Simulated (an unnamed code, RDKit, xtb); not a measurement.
# Isomers of C6H11O+, a sample narrowed down, part 2 of 2

A sample of isomers of C6H11O+ (charge +1) is drawn. Aim: find which of them has the lowest free energy at 298.15 K, then its properties. The sample is small against all isomers, and the most stable one of this formula need not be in it.

xtb, the unnamed code and PySCF; isolated molecules. The steps go on from the part before.

## Step 7: Harmonic analysis of the finalists

The lowest few in one piece go on as finalists (c858d drops out). In this search the thermal terms come from GFN2-xTB at its own nearest minimum. The first, c722a:

The input, start.xyz:

```xyz
18
c722a
C      3.373289    -0.462941    -0.430213
C      1.035714    -0.081501    -0.742913
C     -0.327033    -0.247368    -0.469829
C     -0.890787    -1.050355     0.517745
C     -2.368686    -1.097637     0.653373
C     -0.089632    -1.879722     1.463333
O      1.976116    -0.672582    -0.094846
H      3.871348    -0.107562     0.480785
H      3.783200    -1.436053    -0.730225
H      3.465924     0.271793    -1.242495
H      1.336046     0.593320    -1.559928
H     -0.992628     0.327596    -1.117358
H     -2.649951    -0.792160     1.678656
H     -2.902164    -0.474278    -0.074779
H     -2.710368    -2.145870     0.566005
H     -0.727932    -2.426036     2.168916
H      0.620575    -1.251117     2.026944
H      0.536026    -2.600716     0.909299
```

Launch:

```
$ xtb start.xyz --gfn 2 --ohess tight --chrg 1
```

What it wrote (excerpt; [...] marks lines left out):

```text
* xtb version 6.7.1
[...]
          :  # basis functions                  39          :
[...]
          :  # electrons                        40          :
[...]
          :  Hamiltonian                  GFN2-xTB          :
[...]
          :  net charge                          1          :
          :  unpaired electrons                  0          :
[...]
   *** convergence criteria satisfied after 11 iterations ***
[...]
   *** GEOMETRY OPTIMIZATION CONVERGED AFTER 8 ITERATIONS ***
[...]
   *** convergence criteria satisfied after 3 iterations ***
[...]
         ::                     SUMMARY                     ::
         :::::::::::::::::::::::::::::::::::::::::::::::::::::
         :: total energy             -22.061160830134 Eh    ::
         :: gradient norm              0.000158788887 Eh/a0 ::
         :: HOMO-LUMO gap              2.723208865349 eV    ::
         ::.................................................::
         :: SCC energy               -22.383462976685 Eh    ::
         :: -> isotropic ES            0.088537483691 Eh    ::
         :: -> anisotropic ES         -0.011430438691 Eh    ::
         :: -> anisotropic XC          0.013718062452 Eh    ::
         :: -> dispersion             -0.009277014438 Eh    ::
         :: repulsion energy           0.322302146552 Eh    ::
         :: add. restraining           0.000000000000 Eh    ::
         :: total charge               1.000000000000 e     ::
         :::::::::::::::::::::::::::::::::::::::::::::::::::::
[...]
        20        2.0000           -0.5881810             -16.0052 (HOMO)
        21                         -0.4881049             -13.2820 (LUMO)
[...]
molecular dipole:
                 x           y           z       tot (Debye)
 q only:        1.003      -1.489       0.231
   full:        1.107      -1.392       0.110       4.530
molecular quadrupole (traceless):
[...]
          | TOTAL ENERGY              -22.061160830135 Eh   |
          | TOTAL ENTHALPY            -21.898013052117 Eh   |
          | TOTAL FREE ENERGY         -21.941754307795 Eh   |
          | GRADIENT NORM               0.000158727420 Eh/α |
[...]
```

## Step 8: Thermal terms of the finalists

As xtb prints them, at 298.15 K, with its own treatment of low modes:

```
label             SMILES     spin  lowest mode (cm⁻¹)  zero-point (kcal/mol)  G − E (kcal/mol)
c722a    CO/C=C\[C+](C)C  singlet                  77                   96.0              74.9
c140c      C=C[C+](C)OCC  singlet                  54                   96.0              74.9
c908a      CCC(C#[O+])CC  singlet                  63                   97.6              76.2
c620a    CC(C)(C)CC#[O+]  singlet                  52                   96.9              76.5
c389b  CC[C@H](C)CC#[O+]  singlet                  53                   97.2              76.4
```

## Step 9: Energies at the top level

Each finalist gets a single point at CCSD(T)/def2-SVP + MP2/def2-TZVPP - MP2/def2-SVP.

c722a, CCSD(T)/def2-SVP:

The input, input.yaml:

```yaml
crystal:
  periodic: [false, false, false]
  atoms:
    - {symbol: C, position_ang: [3.373289, -0.462941, -0.430213]}
    - {symbol: C, position_ang: [1.035714, -0.081501, -0.742913]}
    - {symbol: C, position_ang: [-0.327033, -0.247368, -0.469829]}
    - {symbol: C, position_ang: [-0.890787, -1.050355, 0.517745]}
    - {symbol: C, position_ang: [-2.368686, -1.097637, 0.653373]}
    - {symbol: C, position_ang: [-0.089632, -1.879722, 1.463333]}
    - {symbol: O, position_ang: [1.976116, -0.672582, -0.094846]}
    - {symbol: H, position_ang: [3.871348, -0.107562, 0.480785]}
    - {symbol: H, position_ang: [3.783200, -1.436053, -0.730225]}
    - {symbol: H, position_ang: [3.465924, 0.271793, -1.242495]}
    - {symbol: H, position_ang: [1.336046, 0.593320, -1.559928]}
    - {symbol: H, position_ang: [-0.992628, 0.327596, -1.117358]}
    - {symbol: H, position_ang: [-2.649951, -0.792160, 1.678656]}
    - {symbol: H, position_ang: [-2.902164, -0.474278, -0.074779]}
    - {symbol: H, position_ang: [-2.710368, -2.145870, 0.566005]}
    - {symbol: H, position_ang: [-0.727932, -2.426036, 2.168916]}
    - {symbol: H, position_ang: [0.620575, -1.251117, 2.026944]}
    - {symbol: H, position_ang: [0.536026, -2.600716, 0.909299]}
basis:
  gaussian: {orbitals: def2-SVP}
total_charge: 1
correlation: {method: ccsd_t, frozen_orbitals: {H: 0, O: 1, C: 1}}
```

Launch:

```
$ dft run input.yaml --threads 4 --pin off --max-ram 7830MiB --events-out events.jsonl --progress --plain --runs-dir runs
```

What it wrote (excerpt; [...] marks lines left out):

```text
Warning: RAYON_NUM_THREADS=4 ignored (pool sized by the plan → 4); use --threads N
Functional definition: HF
  name "HF"
[...]
1581 factors; integrals over basis functions are off by at most 1.1e-3 eV
[...]
mean field -8380.80007979 eV, -307.9887222218 hartree, gradient 2.2e-6 eV, S^2 0.000000; 0 other end points of the search recorded, 0 dependent functions left out
7 core orbitals not correlated: weight in the atoms' cores, before any rotation towards them, 1.000 or more for the frozen orbitals, at most 0.000 for the correlated occupied ones
reference -8380.80007979 eV, -307.9887222218 hartree; 20, 20 occupied and 126, 126 virtual orbitals, 1581 factors
second order -26.91677050 eV of doubles, -0.00000000 eV of singles
cycle   1  -27.93736351 eV  change    -1.0e0 eV  update   1.4e-1
[...]
cycle  11  -28.91895262 eV  change   -5.4e-6 eV  update   2.4e-5
perturbative correction -1.01017274 eV, -0.0371231633 hartree
Total energy: -8410.72920514 eV, -309.0885972919 hartree
```

Wall time 40 s (4 threads of Arm Neoverse V1, shared host); peak memory 1.6 GiB.

## Step 10: c722a at MP2/def2-TZVPP

Changes to input.yaml since step 9:

```diff
@@ -22,4 +22,10 @@
 basis:
-  gaussian: {orbitals: def2-SVP}
+  gaussian:
+    orbitals: def2-TZVPP
 total_charge: 1
-correlation: {method: ccsd_t, frozen_orbitals: {H: 0, O: 1, C: 1}}
+magnetization:
+  spin_polarized: false
+  initial_magnetization: 0
+correlation:
+  method: mp2
+  frozen_orbitals: {H: 0, O: 1, C: 1}
```

Launch:

```
$ dft run input.yaml --threads 4 --pin off --max-ram 7830MiB --events-out events.jsonl --progress --plain --runs-dir runs
```

What it wrote:

```text
Warning: RAYON_NUM_THREADS=4 ignored (pool sized by the plan → 4); use --threads N
[... 2 set-up lines as earlier in the session ...]
  exchange = exact_x
  correlation = 0
2192 factors; integrals over basis functions are off by at most 1.1e-3 eV
mean field evaluation 1: about -8383.4499 eV, gradient 5.0e1 eV
mean field evaluation 2: about -8383.8307 eV, gradient 5.0e1 eV
mean field evaluation 4: about -8390.0832 eV, gradient 6.7e0 eV
mean field evaluation 8: about -8390.2058 eV, gradient 4.3e-1 eV
mean field -8390.20679563 eV, -308.3344126528 hartree, gradient 1.2e-6 eV, S^2 0.000000; 0 other end points of the search recorded, 0 dependent functions left out
7 core orbitals not correlated: weight in the atoms' cores, before any rotation towards them, 1.000 or more for the frozen orbitals, at most 0.000 for the correlated occupied ones
reference -8390.20679563 eV, -308.3344126528 hartree; 20, 20 occupied and 344, 344 virtual orbitals, 2192 factors
second order -32.98054314 eV of doubles, -0.00000000 eV of singles
Total energy: -8423.18733876 eV, -309.5464252581 hartree
```

Wall time 9.6 s (4 threads of Arm Neoverse V1, shared host); peak memory 1.4 GiB.

## Step 11: c140c at CCSD(T)/def2-SVP

The input, input.yaml:

```yaml
crystal:
  periodic: [false, false, false]
  atoms:
    - {symbol: C, position_ang: [-1.758073, -2.806849, 0.099447]}
    - {symbol: C, position_ang: [-1.498138, -1.710985, -0.646004]}
    - {symbol: C, position_ang: [-0.617832, -0.640313, -0.239610]}
    - {symbol: C, position_ang: [0.127306, -0.581697, 1.043337]}
    - {symbol: C, position_ang: [0.311877, 1.512746, -0.940148]}
    - {symbol: C, position_ang: [0.133029, 2.363526, -2.171865]}
    - {symbol: O, position_ang: [-0.519388, 0.300589, -1.101949]}
    - {symbol: H, position_ang: [-1.319926, -2.981063, 1.085700]}
    - {symbol: H, position_ang: [-2.437619, -3.577932, -0.274846]}
    - {symbol: H, position_ang: [-1.960133, -1.578767, -1.628437]}
    - {symbol: H, position_ang: [1.209286, -0.496619, 0.843209]}
    - {symbol: H, position_ang: [-0.162725, 0.325732, 1.600883]}
    - {symbol: H, position_ang: [-0.048251, -1.456842, 1.675891]}
    - {symbol: H, position_ang: [-0.028838, 2.014707, -0.021772]}
    - {symbol: H, position_ang: [1.349786, 1.172152, -0.804401]}
    - {symbol: H, position_ang: [0.462404, 1.831600, -3.076077]}
    - {symbol: H, position_ang: [-0.914778, 2.673348, -2.295149]}
    - {symbol: H, position_ang: [0.748204, 3.269849, -2.063600]}
basis:
  gaussian: {orbitals: def2-SVP}
total_charge: 1
correlation: {method: ccsd_t, frozen_orbitals: {H: 0, O: 1, C: 1}}
```

Launch:

```
$ dft run input.yaml --threads 4 --pin off --max-ram 7830MiB --events-out events.jsonl --progress --plain --runs-dir runs
```

What it wrote (excerpt; [...] marks lines left out):

```text
Warning: RAYON_NUM_THREADS=4 ignored (pool sized by the plan → 4); use --threads N
[... 2 set-up lines as earlier in the session ...]
[...]
1581 factors; integrals over basis functions are off by at most 1.4e-3 eV
[...]
mean field -8380.78712335 eV, -307.9882460815 hartree, gradient 2.0e-6 eV, S^2 0.000000; 0 other end points of the search recorded, 0 dependent functions left out; unrestricted orbitals would lower it
7 core orbitals not correlated: weight in the atoms' cores, before any rotation towards them, 1.000 or more for the frozen orbitals, at most 0.000 for the correlated occupied ones
reference -8380.78712335 eV, -307.9882460815 hartree; 20, 20 occupied and 126, 126 virtual orbitals, 1581 factors
second order -26.90762073 eV of doubles, -0.00000000 eV of singles
cycle   1  -27.97053165 eV  change    -1.1e0 eV  update   1.3e-1
[...]
cycle  10  -28.96350028 eV  change   -1.3e-5 eV  update   3.4e-5
perturbative correction -0.99937032 eV, -0.0367261817 hartree
Total energy: -8410.74999394 eV, -309.0893612663 hartree
```

It took 39 s on 4 threads of Arm Neoverse V1, shared host; peak memory 1.6 GiB.

For c140c the log finds that unrestricted Hartree-Fock orbitals lie lower, a sign to watch the closed-shell reference there.

## Step 12: Free energies and the winner

Energies in kcal/mol from c620a; G adds the thermal terms to the CCSD(T)/def2-SVP + MP2/def2-TZVPP - MP2/def2-SVP energy. The columns left of the relaxed level are at the tight-binding geometries.

```
label             SMILES     spin  GFN2-xTB  HF/STO-3G  r2SCAN-D4/def2-SVP  B3LYP/def2-SVP  HF/def2-SVP  MP2/def2-SVP  CCSD(T)/def2-SVP + MP2/def2-TZVPP - MP2/def2-SVP    G  share at equilibrium     T1
c620a    CC(C)(C)CC#[O+]  singlet       0.0        0.0                 0.0             0.0          0.0           0.0                                               0.0  0.0                67.1 %  0.012
c908a      CCC(C#[O+])CC  singlet       3.8       -3.7                 1.0            -1.8         -2.1           1.1                                               0.7  0.4                32.7 %  0.012
c389b  CC[C@H](C)CC#[O+]  singlet       3.6        1.8                 3.1             1.1          1.7           3.9                                               3.5  3.4                 0.2 %  0.012
c140c      C=C[C+](C)OCC  singlet       1.4       -3.6                 1.2            -3.6         -2.9          15.0                                               6.8  5.2               < 0.1 %  0.016
c722a    CO/C=C\[C+](C)C  singlet      -7.2       -4.1                -2.0            -5.6         -3.2          14.5                                               8.4  6.9               < 0.1 %  0.017
```

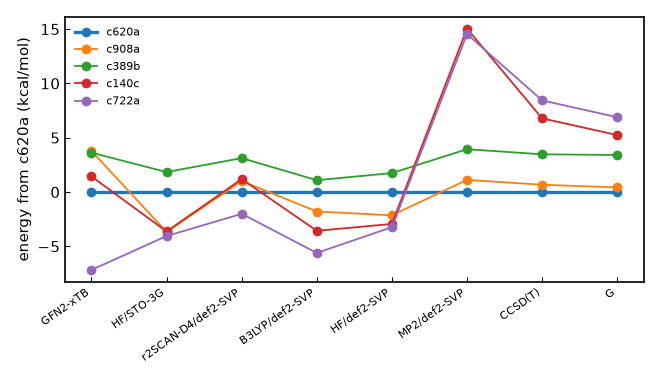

The finalists at each level, measured from c620a.

Lowest found: c620a, `CC(C)(C)CC#[O+]`, a singlet. Some bond lengths: C1–C2 1.535 Å, C2–C3 1.537 Å, C2–C4 1.535 Å, C2–C5 1.606 Å, C5–C6 1.422 Å, C6–O7 1.123 Å, C1–H8 1.101 Å, C1–H9 1.100 Å, C1–H10 1.104 Å, C3–H11 1.101 Å, C3–H12 1.101 Å, C3–H13 1.101 Å, C4–H14 1.101 Å, C4–H15 1.104 Å, C4–H16 1.100 Å, C5–H17 1.108 Å. Some angles: C1–C2–C3 111.2°, C1–C2–C4 111.7°, C1–C2–C5 108.9°, C3–C2–C4 111.2°, C3–C2–C5 104.8°, C4–C2–C5 108.9°, C2–C5–C6 112.8°, C5–C6–O7 177.4°, C2–C1–H8 112.0°, C2–C1–H9 109.3°.

```xyz
18

C    -0.3517   -0.3361   -1.7054
C    -1.0424   -0.9116   -0.4611
C    -1.7299   -2.2496   -0.7773
C    -2.0325    0.0888    0.1516
C     0.0752   -1.2748    0.6338
C     0.8265   -0.1416    1.0519
O     1.3923    0.7817    1.3504
H     0.3790   -1.0395   -2.1348
H    -1.1065   -0.1334   -2.4798
H     0.1580    0.6212   -1.5010
H    -2.2100   -2.6870    0.1117
H    -1.0267   -2.9857   -1.1968
H    -2.5154   -2.0734   -1.5279
H    -2.5132   -0.3090    1.0592
H    -1.5594    1.0550    0.3974
H    -2.8302    0.3031   -0.5753
H     0.8093   -2.0042    0.2383
H    -0.3777   -1.7017    1.5503
```

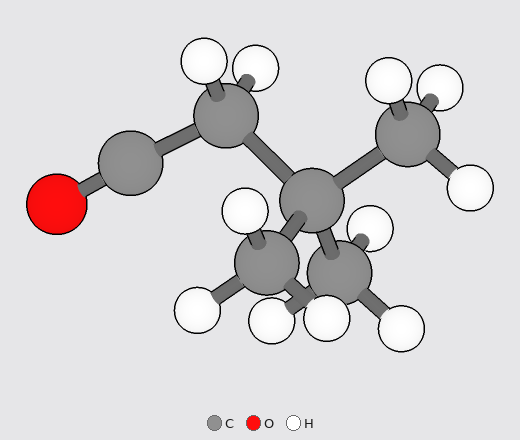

The lowest structure found, seen from a chosen angle (carbon grey, oxygen red, hydrogen white).

## Step 13: Summary of results

This closing draws on all 2 parts.

```
                                 quantity                                                                     value
                   lowest structure found                                                  CC(C)(C)CC#[O+], singlet
                            next finalist                          CCC(C#[O+])CC, singlet, 0.4 kcal/mol higher in G
share at equilibrium, among the finalists                                                                    67.1 %
                                   funnel  44 starts, 42 minima at GFN2-xTB, 19 screening runs, 6 relaxed, 5 ranked
```

**Reading.** `CC(C)(C)CC#[O+]` comes out lowest. Its margin of 0.4 kcal/mol is inside the likely error of CCSD(T)/def2-SVP + MP2/def2-TZVPP - MP2/def2-SVP with harmonic terms (about 1.5 kcal/mol), so the order of the first two is not settled. MP2/def2-SVP already puts its bonding pattern lowest among the structures in one piece; GFN2-xTB, r2SCAN-D4/def2-SVP, B3LYP/def2-SVP and HF/def2-SVP favour the singlet CO/C=C\[C+](C)C; HF/STO-3G favours the singlet C[O+]1C[C@H]2C[C@H]2C1 (c304a, not a finalist). 12 minima inside the window were never screened. The search is not exhaustive (a finite list of starts, one conformer a finalist), so a lower isomer can't be ruled out. Only 14 drawn patterns were tried, so whole families of isomers are missing, and the result ranks this sample alone.
